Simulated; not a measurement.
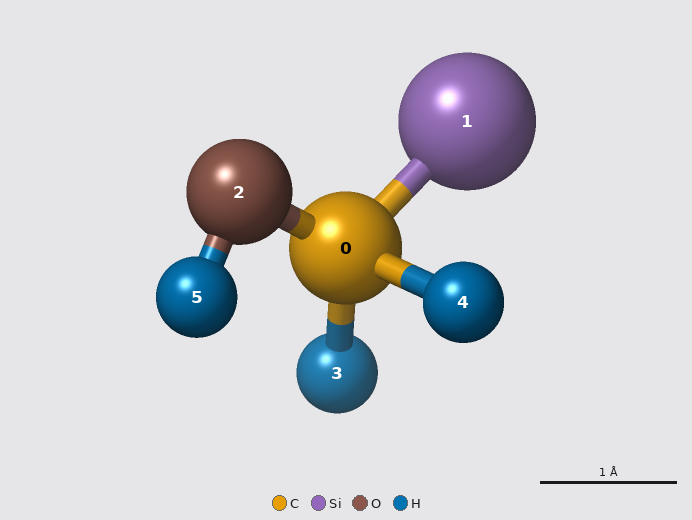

Starting geometry of the run. Atoms are numbered from 0, in the order of the input.

The calculation was set up as follows.

```yaml
crystal:
  periodic: [false, false, false]
  atoms:
    - {symbol: C, position_ang: [-0.135082, 0.092448, -0.053208]}
    - {symbol: Si, position_ang: [-0.145580, 1.380159, -0.476851]}
    - {symbol: O, position_ang: [0.134288, -0.000583, 0.996027]}
    - {symbol: H, position_ang: [-0.866847, -0.601777, -0.703443]}
    - {symbol: H, position_ang: [0.928065, -0.031870, -0.676134]}
    - {symbol: H, position_ang: [0.085157, -0.838377, 0.913609]}
basis:
  gaussian: {orbitals: def2-SVP}
total_charge: 1
hamiltonian: {xc: pbe, dispersion: d4}
relax: {f_tol: 0.03, max_steps: 250}
```

It was started with:

```sh
dft run in.yaml --threads 2 --pin off --events-out ev --progress --plain --max-ram 4352MiB
```

What the program printed (its end):

```
671 factors; their error is unknown
mean field -10987.70667113 eV, -403.7907724290 hartree, gradient 2.5e-5 eV, S^2 0.000000; 1 other end points of the search recorded, 0 dependent functions left out
the calculation of the forces begins
reference -10987.70669908 eV, -403.7907734561 hartree; 15, 15 occupied and 46, 46 virtual orbitals, 671 factors
Total energy: -10987.78322015 eV, -403.7935855535 hartree
Atom 0 at    -0.122403     0.131346    -0.047468 Å, force    -0.005174     0.009644     0.004658 eV/Å
Atom 1 at    -0.136723     1.724231    -0.959970 Å, force     0.003098     0.002384    -0.004644 eV/Å
Atom 2 at     0.157648    -0.280359     1.191985 Å, force     0.008496     0.005501     0.007393 eV/Å
Atom 3 at    -0.807927    -0.505860    -0.684960 Å, force     0.002987    -0.005296    -0.008380 eV/Å
Atom 4 at     0.870605     0.178968    -0.798654 Å, force    -0.007555    -0.001728     0.001132 eV/Å
Atom 5 at     0.038801    -1.248325     1.299067 Å, force    -0.001852    -0.010506    -0.000159 eV/Å
Dipole moment:    -0.119609    -0.049257    -0.389599 e Å
```

The calculation behind this (6 atoms in its input) took 11 s (wall time) on 2 threads of Arm Neoverse V2. The host was shared, so the time is rough. The program was a development build.
